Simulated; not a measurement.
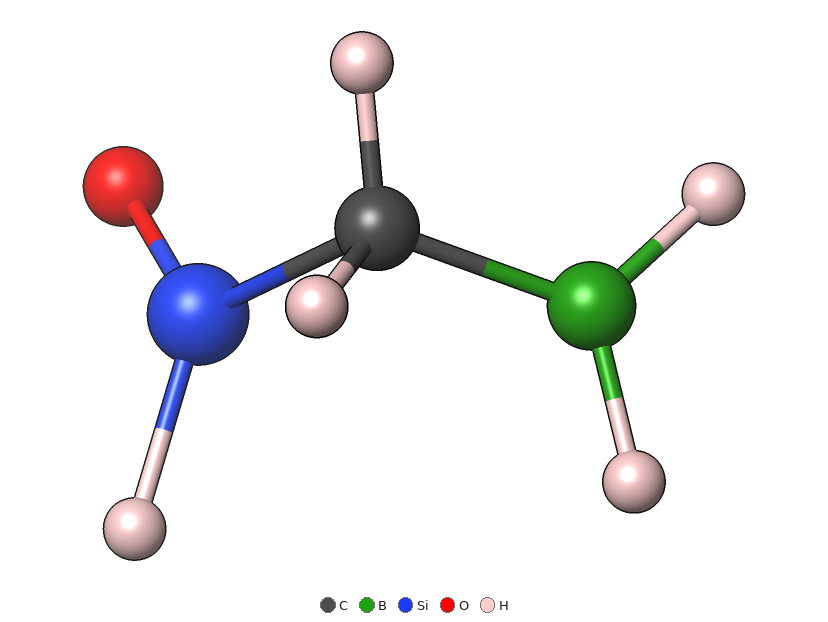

Every bond is drawn as one stick, whatever its order.

The geometry was computed by an optimisation with PBE0-D4/def2-TZVP. No frequency run is at hand to confirm it as a minimum.

What does the picture show?

The molecule is CH₅BOSi. This geometry has C1 symmetry. Coordination: 1 C tetrahedral; 1 B trigonal planar; 1 Si trigonal planar.

The parts below concern this one geometry. Atoms keep their numbers from picture to picture.

**Electronic properties**

No frequency run is at hand to confirm it as a minimum. Properties computed with RKS PBE0-D4/def2-TZVPP.

What does the calculation give?

- HOMO energy (Kohn–Sham orbital): −8.10 eV
- LUMO energy (Kohn–Sham orbital): −2.47 eV
- HOMO–LUMO gap: 5.63 eV
- dispersion correction: −13.9 kJ/mol

**Dipole moment**

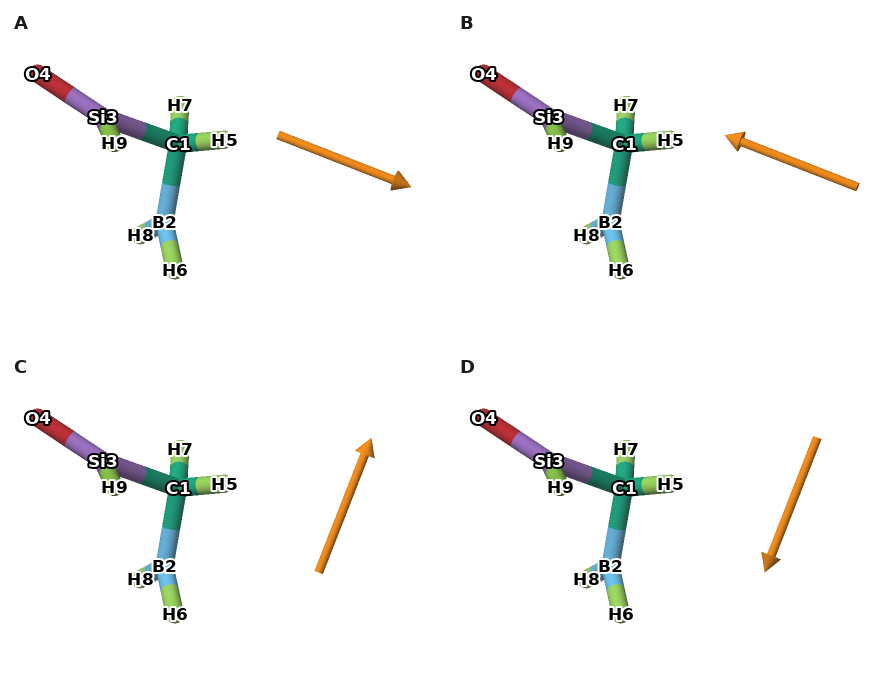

The same molecule four times, each with an arrow. No frequency run is at hand to confirm it as a minimum. Method: RKS PBE0-D4/def2-TZVP.

> Which arrow points along the dipole moment, from the negative to the positive end?

A. The dipole moment is 4.05 D; it points from the side of O4 to the side of H5, H6 (the outermost atoms at the two ends).

**Charges**

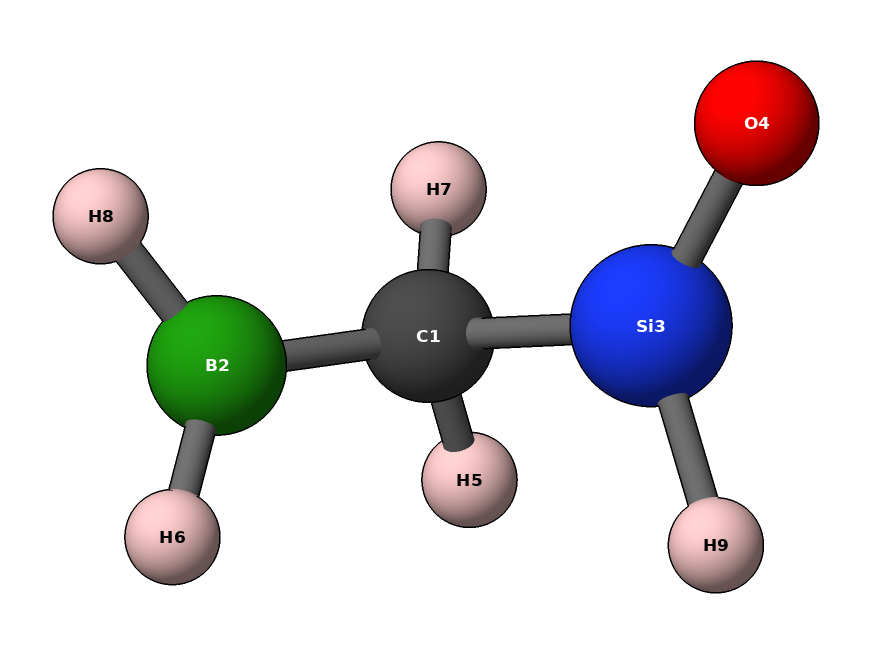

The questions are on Mulliken charges. No frequency run is at hand to confirm it as a minimum. Level of theory: RKS PBE0-D4/def2-TZVP.

> Which atom carries the highest charge (most positive or least negative)?

Si3 (0.50 e).

> And the lowest?

O4 (−0.49 e).

Give the Mulliken charges atom by atom.

| atom | value (e) |
| --- | --- |
| C1 | −0.31 |
| B2 | −0.08 |
| Si3 | 0.50 |
| O4 | −0.49 |
| H5 | 0.15 |
| H6 | 0.03 |
| H7 | 0.16 |
| H8 | 0.04 |
| H9 | 0.00 |

Mulliken values depend strongly on the basis set and can even reverse the polarity of a bond.

Wall time of the runs with 9 atoms in the input: PBE0-D4/def2-TZVPP, 3 s; PBE0-D4/def2-TZVP, 27 s. They ran on 2 threads of Arm Neoverse V2. Launch command: `dft run in.yaml --threads 2 --pin off --events-out ev --progress --plain --max-ram 4352MiB`. This isn't a like-for-like benchmark. The hosts were shared with other jobs. The program was a development build.
